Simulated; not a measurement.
Consider Mo wire along [111], 4 atoms a period.

The structure is that after relaxation.

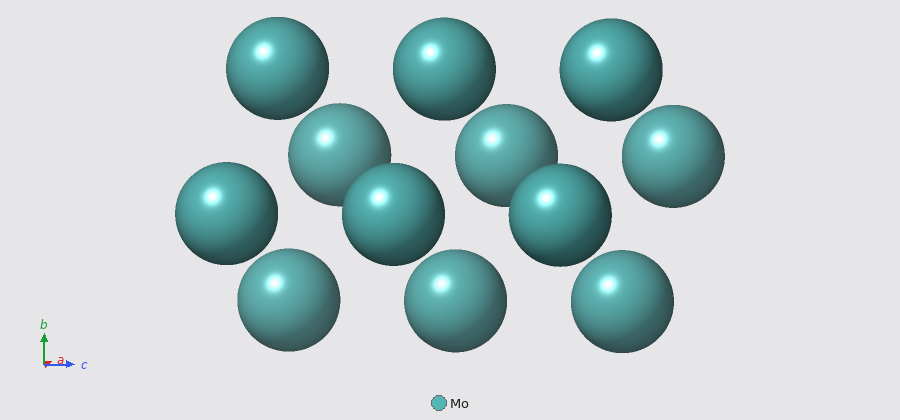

The structure (molybdenum teal). 1×1×3 cells are drawn.

The cell holds 4 atoms: 4 Mo. Its edges and angles: a = 9.034 Å, b = 10.670 Å, c = 2.648 Å, α = 90.0°, β = 90.0°, γ = 90.0°. Vacuum lies along a and b. The structure's axis is c.

```xyz
4
Lattice="9.0340 0.0000 0.0000 0.0000 10.6700 0.0000 0.0000 0.0000 2.6480" Properties=species:S:1:pos:R:3
Mo    3.3952    4.9101    0.1249
Mo    3.8166    7.1882    0.8807
Mo    5.2178    3.4818    0.8847
Mo    5.6392    5.7599    1.6404
```

Level of theory: DFT PBE, plane waves, PAW; relaxation at a fixed period. Settings: stretch 0.97, cutoff 420 eV, 1×1×23 k-mesh, smearing width 0.05 eV. Values taken over the cell's volume include its vacuum.

Give the electronic bands at this level of theory.

An even count of 56 valence electrons could fill 28 bands, but bands overlap in energy here, so the system is a metal. Of the bands kept, 3 cross the Fermi level on this path.

The electronic bands at the labelled points (eV, zero at the Fermi level):

```tsv
point	band 25	band 26	band 27	band 28	band 29	band 30	band 31	band 32
Γ	-1.60	-1.21	-0.49	-0.05	-0.02	0.77	0.86	1.02
Z	-0.58	-0.48	0.04	0.71	1.00	1.10	1.56	1.87
```

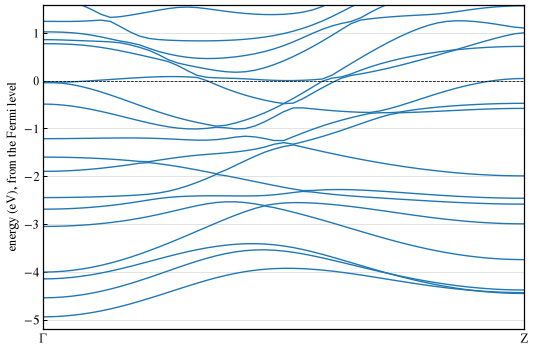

Electronic bands along the path.

Cost of the run (relaxation of atoms and bands, PBE, Mo, 4 atoms, k-mesh 1×1×23, cutoff 420 eV): 7.5 s of wall time on 8 threads of Arm Neoverse N1, shared host.

[Logs are printed without paths, hosts, clocks, repeated set-up lines and the standing remarks that a program may print on its own settings, such as how far it seeks lower states.]

[Hosts, paths, dates, database ids (printed as entryN), source tags and the programs' standing remarks are cut or masked in the printed files.]
